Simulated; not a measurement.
**F on Ca(100): change of the work function**

Wanted: Δφ(θ) for F/Ca(100), starting from the hollow site.

Method: plane-wave DFT, PBE-D3(BJ), built-in PAW, in the first sound run; inputs show where later runs differ.

### Step 1. The structure

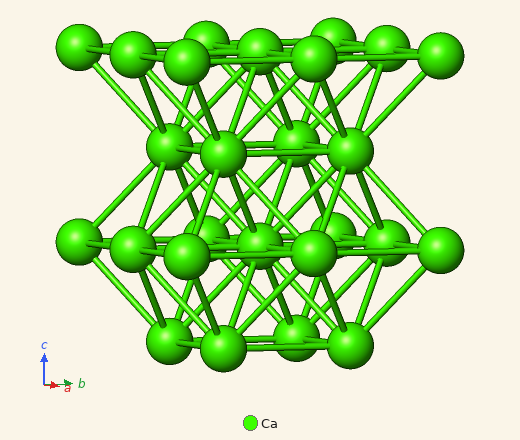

The starting structure, seen from the side, with the c axis up (calcium green). 2×2×1 cells are drawn. Some periodic images of atoms are drawn too.

The cell holds 4 atoms: 4 Ca. Its edges and angles: a = 3.946 Å, b = 3.946 Å, c = 26.370 Å, α = 90.0°, β = 90.0°, γ = 90.0°. Vacuum lies along c.

### Step 2. The clean slab

The bare slab comes first, as the zero from which every change is counted. The two lowest layers are held at bulk places and the upper ones relax. The dipole correction removes the false field that a one-sided slab makes across the periodic vacuum, so each face gets a flat vacuum level of its own.

input.yaml reads:

```yaml
crystal:
  lattice:
    - [3.945655839, 0.0, 0.0]
    - [0.0, 3.945655839, 0.0]
    - [0.0, 0.0, 26.37]
  atoms:
    - { symbol: Ca, position: [0.5, 0.5, 0.3412969283] }
    - { symbol: Ca, position: [0.0, 0.0, 0.4470989761] }
    - { symbol: Ca, position: [0.5, 0.5, 0.5529010239] }
    - { symbol: Ca, position: [0.0, 0.0, 0.6587030717] }
kpoints:
  mp_grid: { grid: [8, 8, 1] }
hamiltonian:
  xc: pbe
  dispersion: d3bj
scf:
  occupations: { method: fermi_dirac, width: 0.1 }
  convergence: { dr2_threshold: 1.0e-08 }
efield:
  axis: 3
  dipole_correction: true
  ramp_position: 0.97
  ramp_width: 0.06
relax:
  f_tol: 0.02
  max_steps: 60
  constraints: [{ sites: [0, 1] }]
output:
  write_potential: true
  write_density: true
  volumetric_format: npy
```

The run is started by

```
> dft run input.yaml --threads 4 --pin off --max-ram 12288MiB --backend cpu --events-out ev --progress --plain --runs-dir out
```

Numbers of over 12 decimals in the logs are rounded to 6 here.

Output:

```text
Engine: dft, aarch64-unknown-linux-gnu
Pseudopotentials: kind: paw
Pseudopotential: Ca, paw, valence charge 10, recommended cutoff 420 eV (normal), Ca.paw
Functional definition: PBE
  parameter kappa = 0.804
  parameter beta = 0.066725
  exchange = pbe_x(kappa = kappa, mu = beta*pi^2/3)
  correlation = pbe_c(beta = beta)
Crystal: 4 atoms, lattice volume = 410.533 Å³
Basis set: ecut = 420 eV, 8073 PW (Γ), exchange–correlation on 54×54×360 points (8 copies of the dense FFT grid, shifted against one another)
Bands: 24, of which v1, the nominal top of the filled ones, is band 20 counted from 1 (19 counted from 0)
Symmetry: 8 space group operations
k-points: 15 of 64
Non-local potential: Ca, projectors of the file, l = 0: 3, l = 1: 2, l = 2: 2
PAW form: soft (Blöchl's): semilocal exchange-correlation on the pseudo side does not see the compensation charge
PAW one-centre angular grid: Ca, 110 points (default); XC on 64 Gauss nodes
Initial density: superposition of atomic densities (neutral atoms: chi_scale 0, normalization atom), corrected by the library's trained network
Initial wavefunctions: pseudopotential atomic-orbital guess
Functional: x = pbe(κ = 0.804, μ = 0.219515), c = pbe(β = 0.066725)
SCF iter   1: F=—  HF=-7267.323000 eV  |F-HF|=—  |Δ(HF+E_count)|=         —  Δρ=1.82e-3  dr2=3.38e-1  ethr=1.77e-3  p=0.000 e·Å  D=9.96e-16 V/Å  ΔV_dip=-0.00 eV  dr2_dipole=2.91e-9  V_vac-E_F(+/−)=2.63/2.63 eV  ⟨swp⟩=11.8  Hψ=4765  notcnv=0
efield: sawtooth ramp at fractional position 0.9700 (set: `efield.ramp_position`, or a place that a band, a saddle search or an elastic batch's reference lends), width 0.0600; the density the first Hamiltonian is built on has a dipole p = 0.000 e·Å; the dipole correction subtracts the counter field D = 9.96e-16 V/Å, which shifts the + side's vacuum level by -0.00 eV against the − side's; the planar-averaged density in the ramp window peaks in size at 1.9e-5 e/Å³
automatic band count: the SCF goes on with 28 bands, as 24 were too few: the levels above may hold too much charge
preconditioner: auto → LDOS  [metal: Δε(μ)=0.012 eV  Ē_g=2.282 eV  σ=0.100 eV  W_gap=0.03  n_scr=42 (ndim 8)  ℏωp=5.2 eV  f_vac=0.496  D(μ)=5.60/eV (n_scr^D=12)  β→1.0]
SCF iter   2: F=—  HF=-7267.304597 eV  |F-HF|=—  |Δ(HF+E_count)|=   1.84e-2  Δρ=7.87e-4  dr2=5.32e-3  ethr=8.46e-4  p=-0.000 e·Å  D=-8.34e-5 V/Å  ΔV_dip=0.00 eV  dr2_dipole=2.24e-6  V_vac-E_F(+/−)=2.79/2.79 eV  ⟨swp⟩=2.2  Hψ=575  notcnv=0
SCF iter   3: F=—  HF=-7267.305164 eV  |F-HF|=—  |Δ(HF+E_count)|=   5.66e-4  Δρ=5.50e-4  dr2=3.99e-3  ethr=1.33e-5  p=0.000 e·Å  D=1.54e-5 V/Å  ΔV_dip=-0.00 eV  dr2_dipole=3.10e-6  V_vac-E_F(+/−)=2.76/2.76 eV  ⟨swp⟩=2.0  Hψ=702  notcnv=0
SCF iter   4: F=—  HF=-7267.304690 eV  |F-HF|=—  |Δ(HF+E_count)|=   4.74e-4  Δρ=1.41e-4  dr2=8.86e-4  ethr=9.97e-6  p=0.000 e·Å  D=2.60e-5 V/Å  ΔV_dip=-0.00 eV  dr2_dipole=1.46e-6  V_vac-E_F(+/−)=2.76/2.76 eV  ⟨swp⟩=1.9  Hψ=507  notcnv=0
SCF iter   5: F=—  HF=-7267.304655 eV  |F-HF|=—  |Δ(HF+E_count)|=   3.47e-5  Δρ=3.75e-5  dr2=4.04e-5  ethr=2.22e-6  p=0.000 e·Å  D=1.74e-5 V/Å  ΔV_dip=-0.00 eV  dr2_dipole=3.09e-8  V_vac-E_F(+/−)=2.76/2.77 eV  ⟨swp⟩=1.0  Hψ=420  notcnv=0
SCF iter   6: F=—  HF=-7267.304707 eV  |F-HF|=—  |Δ(HF+E_count)|=   5.13e-5  Δρ=8.74e-6  dr2=3.89e-7  ethr=1.01e-7  p=0.000 e·Å  D=7.58e-6 V/Å  ΔV_dip=-0.00 eV  dr2_dipole=9.61e-9  V_vac-E_F(+/−)=2.77/2.77 eV  ⟨swp⟩=2.1  Hψ=499  notcnv=0
SCF iter   7: F=—  HF=-7267.304860 eV  |F-HF|=—  |Δ(HF+E_count)|=   1.53e-4  Δρ=2.60e-6  dr2=1.06e-7  ethr=9.71e-10  p=0.000 e·Å  D=3.56e-6 V/Å  ΔV_dip=-0.00 eV  dr2_dipole=5.93e-10  V_vac-E_F(+/−)=2.77/2.77 eV  ⟨swp⟩=2.3  Hψ=764  notcnv=0
SCF iter   8: F=-7267.304860 eV  HF=-7267.304860 eV  |F-HF|=5.09e-9  |Δ(HF+E_count)|=   8.60e-9  Δρ=8.26e-7  dr2=8.25e-9  ethr=2.50e-11  p=0.000 e·Å  D=1.09e-6 V/Å  ΔV_dip=-0.00 eV  dr2_dipole=1.13e-10  V_vac-E_F(+/−)=2.77/2.77 eV  ⟨swp⟩=7.6  Hψ=2643  notcnv=0
SCF 1 converged in 8 iterations: F = -7267.304860 eV  dr2 = 8.25e-9
  greatest PAW one-centre occupation: 0.996 electrons in one spin orbital (limit 2), on the Ca atom at site 3 (counted from 0), in its partial waves of l = 0
relax step   1: F+E_penalty+E_count = -7267.30485992 eV  Δ(F+E_penalty+E_count) = +0.000e0 eV  max|allowed force component| = 1.815e-1 eV/Å  Δτ_max = 0.0000 Å  (8 SCF iters, accepted)
Bands: 28, of which v1, the nominal top of the filled ones, is band 20 counted from 1 (19 counted from 0)
Initial density: handed on by an earlier stage of this run
Initial wavefunctions: those handed on with the density
iter 1 solved again at ethr=3.44e-4 eV; its pass at ethr=3.10e-3 eV (dr2=1.37e-1 eV) is discarded
SCF iter   1: F=—  HF=-7267.332170 eV  |F-HF|=—  |Δ(HF+E_count)|=         —  Δρ=1.63e-3  dr2=1.43e-1  ethr=3.44e-4  p=0.000 e·Å  D=1.09e-6 V/Å  ΔV_dip=-0.00 eV  dr2_dipole=9.17e-3  V_vac-E_F(+/−)=2.79/2.79 eV  ⟨swp⟩=1.0  Hψ=2005  notcnv=0
efield: sawtooth ramp at fractional position 0.9700 (set: `efield.ramp_position`, or a place that a band, a saddle search or an elastic batch's reference lends), width 0.0600; the density the first Hamiltonian is built on has a dipole p = 0.000 e·Å; the dipole correction subtracts the counter field D = 1.09e-6 V/Å, which shifts the + side's vacuum level by -0.00 eV against the − side's; the planar-averaged density in the ramp window peaks in size at 5.0e-7 e/Å³
preconditioner: auto → LDOS  [metal: Δε(μ)=0.038 eV  Ē_g=2.323 eV  σ=0.100 eV  W_gap=0.09  n_scr=42 (ndim 8)  ℏωp=5.2 eV  f_vac=0.505  D(μ)=5.08/eV (n_scr^D=12)  β→1.0]
SCF iter   2: F=—  HF=-7267.325530 eV  |F-HF|=—  |Δ(HF+E_count)|=   6.64e-3  Δρ=7.56e-4  dr2=1.38e-2  ethr=3.44e-4  p=0.012 e·Å  D=5.33e-3 V/Å  ΔV_dip=-0.14 eV  dr2_dipole=2.28e-3  V_vac-E_F(+/−)=2.63/2.77 eV  ⟨swp⟩=1.9  Hψ=478  notcnv=0
SCF iter   3: F=—  HF=-7267.324085 eV  |F-HF|=—  |Δ(HF+E_count)|=   1.45e-3  Δρ=3.16e-4  dr2=1.36e-3  ethr=3.44e-5  p=0.004 e·Å  D=1.94e-3 V/Å  ΔV_dip=-0.05 eV  dr2_dipole=2.10e-5  V_vac-E_F(+/−)=2.72/2.77 eV  ⟨swp⟩=2.1  Hψ=564  notcnv=0
SCF iter   4: F=—  HF=-7267.324038 eV  |F-HF|=—  |Δ(HF+E_count)|=   4.66e-5  Δρ=1.26e-4  dr2=1.39e-4  ethr=3.40e-6  p=0.003 e·Å  D=1.30e-3 V/Å  ΔV_dip=-0.03 eV  dr2_dipole=1.97e-7  V_vac-E_F(+/−)=2.74/2.77 eV  ⟨swp⟩=2.0  Hψ=612  notcnv=0
SCF iter   5: F=—  HF=-7267.324034 eV  |F-HF|=—  |Δ(HF+E_count)|=   4.55e-6  Δρ=2.36e-5  dr2=1.12e-5  ethr=3.47e-7  p=0.002 e·Å  D=7.42e-4 V/Å  ΔV_dip=-0.02 eV  dr2_dipole=2.14e-6  V_vac-E_F(+/−)=2.75/2.77 eV  ⟨swp⟩=2.0  Hψ=687  notcnv=0
[...]
preconditioner: auto → LDOS  [metal: Δε(μ)=0.053 eV  Ē_g=2.356 eV  σ=0.100 eV  W_gap=0.13  n_scr=42 (ndim 8)  ℏωp=5.2 eV  f_vac=0.514  D(μ)=4.88/eV (n_scr^D=12)  β→1.0]
SCF iter   2: F=—  HF=-7267.335319 eV  |F-HF|=—  |Δ(HF+E_count)|=   9.08e-3  Δρ=9.40e-4  dr2=2.20e-2  ethr=4.07e-4  p=0.017 e·Å  D=7.48e-3 V/Å  ΔV_dip=-0.20 eV  dr2_dipole=3.65e-3  V_vac-E_F(+/−)=2.58/2.77 eV  ⟨swp⟩=2.3  Hψ=633  notcnv=0
SCF iter   3: F=—  HF=-7267.332956 eV  |F-HF|=—  |Δ(HF+E_count)|=   2.36e-3  Δρ=3.70e-4  dr2=1.79e-3  ethr=5.50e-5  p=0.007 e·Å  D=3.02e-3 V/Å  ΔV_dip=-0.08 eV  dr2_dipole=1.18e-5  V_vac-E_F(+/−)=2.70/2.78 eV  ⟨swp⟩=2.0  Hψ=618  notcnv=0
SCF iter   4: F=—  HF=-7267.332898 eV  |F-HF|=—  |Δ(HF+E_count)|=   5.74e-5  Δρ=1.42e-4  dr2=1.82e-4  ethr=4.47e-6  p=0.005 e·Å  D=2.28e-3 V/Å  ΔV_dip=-0.06 eV  dr2_dipole=6.04e-9  V_vac-E_F(+/−)=2.72/2.78 eV  ⟨swp⟩=2.0  Hψ=603  notcnv=0
SCF iter   5: F=—  HF=-7267.332892 eV  |F-HF|=—  |Δ(HF+E_count)|=   6.30e-6  Δρ=3.29e-5  dr2=1.68e-5  ethr=4.55e-7  p=0.004 e·Å  D=1.61e-3 V/Å  ΔV_dip=-0.04 eV  dr2_dipole=2.21e-6  V_vac-E_F(+/−)=2.74/2.78 eV  ⟨swp⟩=2.1  Hψ=660  notcnv=0
SCF iter   6: F=—  HF=-7267.332917 eV  |F-HF|=—  |Δ(HF+E_count)|=   2.47e-5  Δρ=1.08e-5  dr2=9.17e-7  ethr=4.20e-8  p=0.003 e·Å  D=1.42e-3 V/Å  ΔV_dip=-0.04 eV  dr2_dipole=1.58e-7  V_vac-E_F(+/−)=2.74/2.78 eV  ⟨swp⟩=2.0  Hψ=532  notcnv=0
SCF iter   7: F=—  HF=-7267.333068 eV  |F-HF|=—  |Δ(HF+E_count)|=   1.52e-4  Δρ=2.96e-6  dr2=5.15e-8  ethr=2.29e-9  p=0.003 e·Å  D=1.39e-3 V/Å  ΔV_dip=-0.04 eV  dr2_dipole=1.63e-9  V_vac-E_F(+/−)=2.74/2.78 eV  ⟨swp⟩=2.0  Hψ=757  notcnv=0
SCF iter   8: F=-7267.333068 eV  HF=-7267.333068 eV  |F-HF|=4.50e-9  |Δ(HF+E_count)|=   4.11e-8  Δρ=1.16e-6  dr2=8.99e-9  ethr=2.50e-11  p=0.003 e·Å  D=1.39e-3 V/Å  ΔV_dip=-0.04 eV  dr2_dipole=8.79e-12  V_vac-E_F(+/−)=2.74/2.78 eV  ⟨swp⟩=9.2  Hψ=2568  notcnv=0
SCF 3 converged in 8 iterations: F = -7267.333068 eV  dr2 = 8.99e-9
relax step   3: F+E_penalty+E_count = -7267.33306845 eV  Δ(F+E_penalty+E_count) = -8.855e-3 eV  max|allowed force component| = 3.094e-2 eV/Å  Δτ_max = 0.1934 Å  (8 SCF iters, accepted)
SCF iter   1: F=—  HF=-7267.333434 eV  |F-HF|=—  |Δ(HF+E_count)|=         —  Δρ=3.04e-4  dr2=1.10e-2  ethr=6.08e-5  p=0.003 e·Å  D=1.39e-3 V/Å  ΔV_dip=-0.04 eV  dr2_dipole=3.28e-3  V_vac-E_F(+/−)=2.74/2.78 eV  ⟨swp⟩=3.2  Hψ=974  notcnv=0
efield: sawtooth ramp at fractional position 0.9700 (set: `efield.ramp_position`, or a place that a band, a saddle search or an elastic batch's reference lends), width 0.0600; the density the first Hamiltonian is built on has a dipole p = 0.003 e·Å; the dipole correction subtracts the counter field D = 1.39e-3 V/Å, which shifts the + side's vacuum level by -0.04 eV against the − side's; the planar-averaged density in the ramp window peaks in size at 4.1e-7 e/Å³
preconditioner: auto → LDOS  [metal: Δε(μ)=0.059 eV  Ē_g=2.340 eV  σ=0.100 eV  W_gap=0.15  n_scr=42 (ndim 8)  ℏωp=5.2 eV  f_vac=0.512  D(μ)=5.03/eV (n_scr^D=12)  β→1.0]
SCF iter   2: F=—  HF=-7267.333062 eV  |F-HF|=—  |Δ(HF+E_count)|=   3.72e-4  Δρ=1.26e-4  dr2=6.44e-4  ethr=2.75e-5  p=0.003 e·Å  D=1.36e-3 V/Å  ΔV_dip=-0.04 eV  dr2_dipole=1.55e-4  V_vac-E_F(+/−)=2.75/2.78 eV  ⟨swp⟩=1.0  Hψ=540  notcnv=0
SCF iter   3: F=—  HF=-7267.333043 eV  |F-HF|=—  |Δ(HF+E_count)|=   1.90e-5  Δρ=6.49e-5  dr2=5.45e-5  ethr=1.61e-6  p=0.003 e·Å  D=1.38e-3 V/Å  ΔV_dip=-0.04 eV  dr2_dipole=1.04e-7  V_vac-E_F(+/−)=2.75/2.78 eV  ⟨swp⟩=2.0  Hψ=465  notcnv=0
SCF iter   4: F=—  HF=-7267.333058 eV  |F-HF|=—  |Δ(HF+E_count)|=   1.45e-5  Δρ=1.96e-5  dr2=3.61e-6  ethr=1.36e-7  p=0.003 e·Å  D=1.31e-3 V/Å  ΔV_dip=-0.03 eV  dr2_dipole=1.12e-7  V_vac-E_F(+/−)=2.75/2.78 eV  ⟨swp⟩=2.0  Hψ=513  notcnv=0
SCF iter   5: F=—  HF=-7267.333214 eV  |F-HF|=—  |Δ(HF+E_count)|=   1.57e-4  Δρ=5.13e-6  dr2=2.72e-7  ethr=9.02e-9  p=0.003 e·Å  D=1.28e-3 V/Å  ΔV_dip=-0.03 eV  dr2_dipole=2.93e-8  V_vac-E_F(+/−)=2.75/2.78 eV  ⟨swp⟩=2.0  Hψ=595  notcnv=0
SCF iter   6: F=—  HF=-7267.333214 eV  |F-HF|=—  |Δ(HF+E_count)|=   8.34e-8  Δρ=2.87e-6  dr2=8.67e-8  ethr=6.80e-10  p=0.003 e·Å  D=1.27e-3 V/Å  ΔV_dip=-0.03 eV  dr2_dipole=5.52e-9  V_vac-E_F(+/−)=2.75/2.78 eV  ⟨swp⟩=2.0  Hψ=614  notcnv=0
SCF iter   7: F=-7267.333214 eV  HF=-7267.333214 eV  |F-HF|=2.32e-10  |Δ(HF+E_count)|=   9.21e-9  Δρ=4.18e-7  dr2=2.17e-9  ethr=2.50e-11  p=0.003 e·Å  D=1.26e-3 V/Å  ΔV_dip=-0.03 eV  dr2_dipole=5.04e-11  V_vac-E_F(+/−)=2.75/2.78 eV  ⟨swp⟩=7.3  Hψ=2651  notcnv=0
SCF 4 converged in 7 iterations: F = -7267.333214 eV  dr2 = 2.17e-9
relax step   4: F+E_penalty+E_count = -7267.33321418 eV  Δ(F+E_penalty+E_count) = -1.457e-4 eV  max|allowed force component| = 1.614e-2 eV/Å  Δτ_max = 0.0234 Å  (7 SCF iters, accepted)
NSCF: frozen V_eff on 15 k-points
the band table was solved once a step of the walk had ended and its energy, with any forces and stress, was formed, with the checks that follow a solve (2220 applications of the Hamiltonian). They found nothing against the state; the energy, forces and stress were not computed again (output.eigenvalues in the input reference)
SCF converged after 7 iterations
Free energy (F): -7267.333214 eV
Harris-Foulkes:  -7267.333214 eV  (|F-HF|=2.32e-10)
Internal energy: -7267.168390 eV  (E = F + TS)
E sigma→0 (E₀):  -7267.250802 eV
Entropy (-TS):   -0.164824 eV (-41.206 meV/atom)
Fermi energy:    0.513774 eV
Dipole field:    D = 0.001255 V/Å  (p = 0.002847 e·Å, saw-weighted, corrected)
Work function:   Φ+ = 2.7484 eV   Φ− = 2.7815 eV
Levels:          The Fermi level and band energies are counted from a zero that moves with the ramp; work functions are not
--- Per-component energies (eV) ---
  E_band       = -885.935990
  E_kinetic    = 1100.267063
  E_local      = -18329.342196  (includes V_loc(G=0)·N_el)
  E_nonlocal   = 254.669011
  E_hartree    = 8511.016643
  E_xc         = -542.241333
  E_vxc        = -675.747307  (∫ρ·V_xc dr)
  E_paw        = -3432.896688  (= ΣΔE_a)
  E_vpaw       = -257.821879  (= ΣTr[D̂ρ^β])
  E_aug_tail   = -0.000024  (compensation charges beyond the density's cutoff)
  E_efield     = 0.000002  (sawtooth field / dipole correction)
  E_vefield    = 0.006603  (∫n·V_field dr)
  E_ewald      = 5172.069520
  E_disp       = -0.710387  (pairwise vdW)
  E_smearing   = -0.164824  (= −TS)
  E_closure    = -0.000000  (closes the sum)
  Σ components = -7267.333214   (vs F -7267.333214, Δ=0.00e0)
--- Forces (eV/Å), atoms counted from 1 ---
  atom   1  Ca    -0.00000000     0.00000000     0.18896493
  atom   2  Ca     0.00000000     0.00000000    -0.19871120
  atom   3  Ca     0.00000000     0.00000000     0.01614180
  atom   4  Ca    -0.00000000     0.00000000    -0.00640477
  max |Σ_I F_I| component: 9.25e-6 eV/Å
--- Band table (eV; the first three rows and the last of 15) ---
  k-point 0: bands = [... 16 lower, -3.3062, -2.6204, -1.5855, -0.4716, 0.9714, 1.0633, 1.0795, 1.3352, ... 4 higher]
  k-point 1: bands = [... 16 lower, -3.1346, -2.4567, -1.4306, -0.3308, 1.0273, 1.0444, 1.1698, 1.3179, ... 4 higher]
  k-point 2: bands = [... 16 lower, -2.6375, -1.9872, -0.9960, 0.0574, 0.7656, 1.1003, 1.1845, 1.4039, ... 4 higher]
  k-point 14: bands = [... 16 lower, 0.1765, 0.1808, 0.5841, 0.5941, 1.0339, 1.0339, 1.0793, 1.0793, ... 4 higher]
--- Relaxed structure (4 steps of the walk, 4 accepted, 0 SCFs on fresh bases) ---
  F+E_penalty+E_count = -7267.33321418 eV   max|allowed force component| = 1.614e-2 eV/Å
  atoms:
    - { symbol: Ca, position: [0.5, 0.5, 0.3412969283] }
    - { symbol: Ca, position: [0.0, 0.0, 0.447099] }
    - { symbol: Ca, position: [0.5, 0.5, 0.546479] }
    - { symbol: Ca, position: [0, 0.0, 0.645182] }
```

Wall time 15 s (4 threads of Arm Neoverse V1, shared host); peak memory 0.65 GiB; 59 s of CPU time.

Step by step:

| step | energy less that of the first step (eV) | largest force component (eV/Å) |
| --- | --- | --- |
| 1 | 0.0000 | 0.1815 |
| 2 | -0.0194 | 0.1102 |
| 3 | -0.0282 | 0.0309 |
| 4 | -0.0284 | 0.0161 |

The run keeps the 8 symmetry operations that it works with, so distortions that break them were not tested.

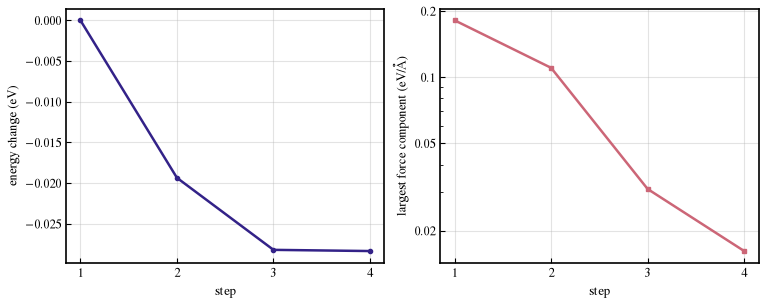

Energy and largest force along the relaxation.

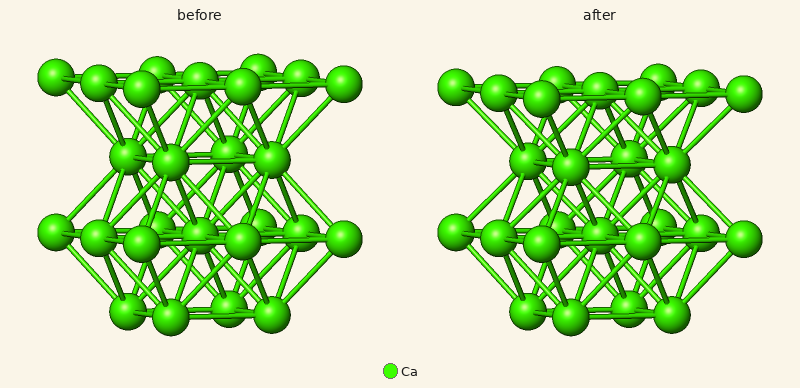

Before and after, at one scale.

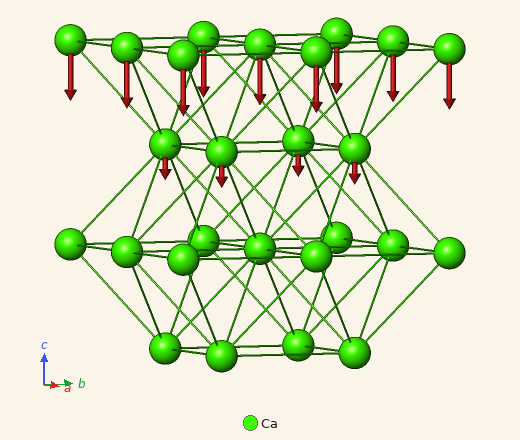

Displacements in the relaxation, exaggerated; the longest in the cell stands for 0.36 Å. 2×2×1 cells are drawn. Some periodic images of atoms are drawn too.

The atoms that moved most (Å):

| atom | dx | dy | dz | length |
| --- | --- | --- | --- | --- |
| Ca4 | 0.000 | 0.000 | -0.357 | 0.357 |
| Ca3 | 0.000 | 0.000 | -0.169 | 0.169 |

The relaxed structure:

```xyz
4
Lattice="3.9457 0.0000 0.0000 0.0000 3.9457 0.0000 0.0000 0.0000 26.3700" Properties=species:S:1:pos:R:3
Ca    1.9728    1.9728    9.0000
Ca    0.0000    0.0000   11.7900
Ca    1.9728    1.9728   14.4107
Ca    0.0000    0.0000   17.0134
```

Numbers from this step:

```
energy at zero smearing        : -7267.2508 eV
work function, upper face      : 2.748 eV
work function, lower face      : 2.782 eV
dipole along the normal        : 0.002847 e·Å
step between the vacuum levels : -0.03309 eV
```

Running mean over 2.79 Å of the planar mean; the ramp of the sawtooth is left out. Electron's electrostatic potential energy less the Fermi level against z:

| z (Å) | electron's electrostatic potential energy less the Fermi level (eV) |
| --- | --- |
| 4 | 2.78 |
| 6 | 2.54 |
| 8 | -1.84 |
| 10 | -2.88 |
| 12 | -2.88 |
| 14 | -2.94 |
| 16 | -3.45 |
| 18 | -1.86 |
| 20 | 2.51 |
| 22 | 2.74 |

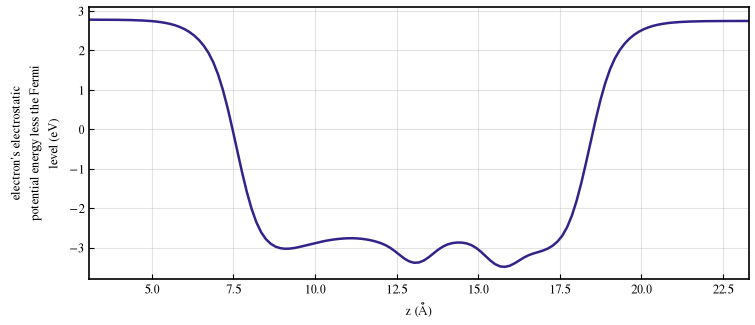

Electron's electrostatic potential energy less the Fermi level against z.

The relaxation took 4 steps and lowered the energy by 0.028 eV; the largest force on the free atoms ends at 0.016 eV/Å.

The work function of the upper face is 2.75 eV.

(Continued in part 2 of 6.)

[Logs are printed without paths, hosts, clocks, repeated set-up lines and the standing remarks that a program may print on its own settings, such as how far it seeks lower states.]

[Hosts, paths, dates, database ids (printed as entryN), source tags and the programs' standing remarks are cut or masked in the printed files.]

[Maps of the electrostatic potential energy from the program leave out the sawtooth potential of an applied field or a dipole correction, so their vacuum need not be flat; planar profiles and work functions include it.]
